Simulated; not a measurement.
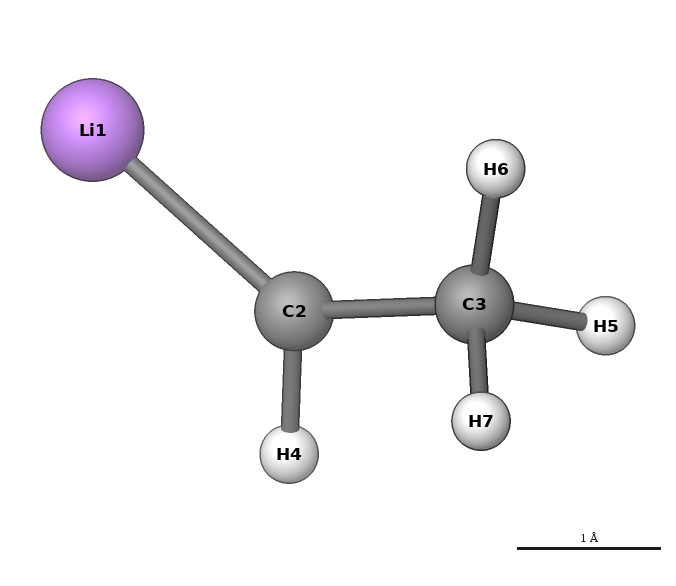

The view is orthographic, and the bar gives the scale. Charge 0, doublet. Computed geometry: PBE-D4/def2-SVP optimisation. No frequency run is at hand to confirm it as a minimum.

Reconstruct the coordinates (Å) as seen: x to the right, y up, z towards the viewer, origin at the mean of the atomic positions.

```xyz
7
C2H4Li
Li  -2.09   1.21  -0.72
C   -0.67  -0.06  -0.46
C    0.59  -0.02   0.36
H   -0.71  -1.07  -0.96
H    1.51  -0.16  -0.26
H    0.74   0.94   0.92
H    0.64  -0.84   1.12
```

The calculation behind this (7 atoms in its input) took 12 s of wall time on 2 threads of Arm Neoverse V2. The host was shared, so the time is rough. The program was a development build.
